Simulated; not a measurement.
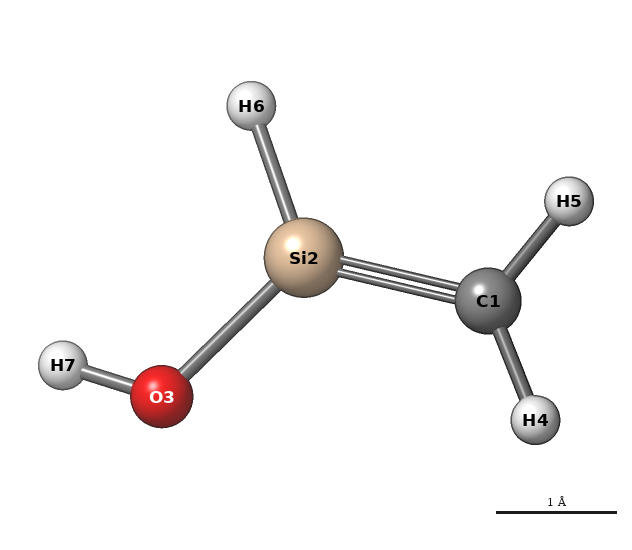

(Drawn from a calculation with the program.)

Geometry: atoms displaced at random (about 0.04 Å) from a stationary point of PBE0-D4.

Give the bond lengths.

| bond | length (Å) | order |
| --- | --- | --- |
| C1–Si2 | 1.683 | double |
| C1–H4 | 1.120 | single |
| C1–H5 | 1.084 | single |
| Si2–O3 | 1.676 | single |
| Si2–H6 | 1.436 | single |
| O3–H7 | 0.944 | single |

The PBE-D4/def2-TZVPP run behind this (7 atoms in its input) took 1.7 s (wall time) on 2 threads (processor not recorded). The program was a development build.
